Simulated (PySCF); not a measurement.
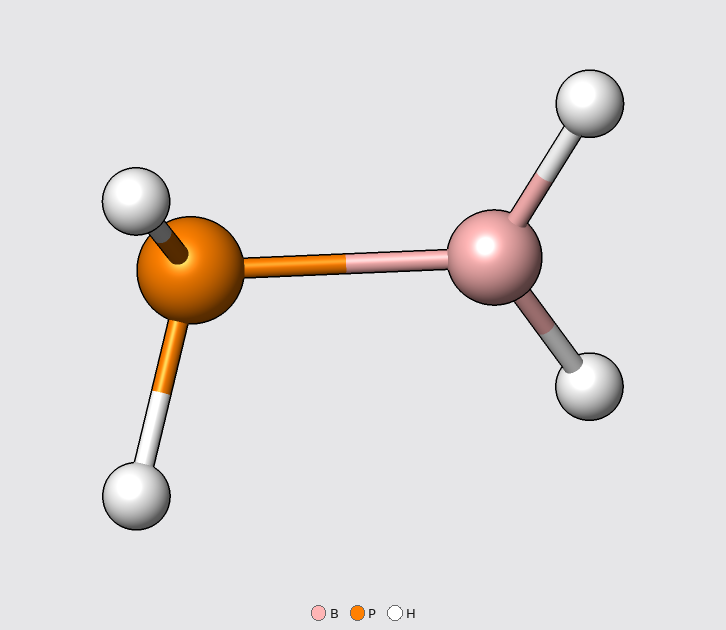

Figure drawn from computed geometries.

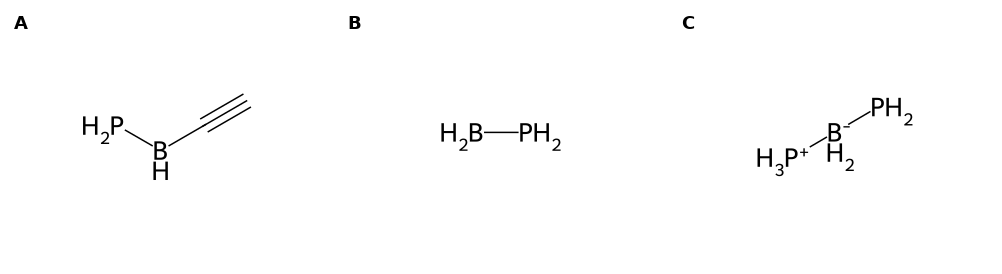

Which structural formula matches the 3D model?

B, `BP`.

Run times: 3 timed runs behind this (inputs of 6 to 10 atoms) took 3.9 to 16 s of wall time each, on one thread of Arm Neoverse V1 or Arm Neoverse V2. The hosts were shared with other jobs, which can slow a run.
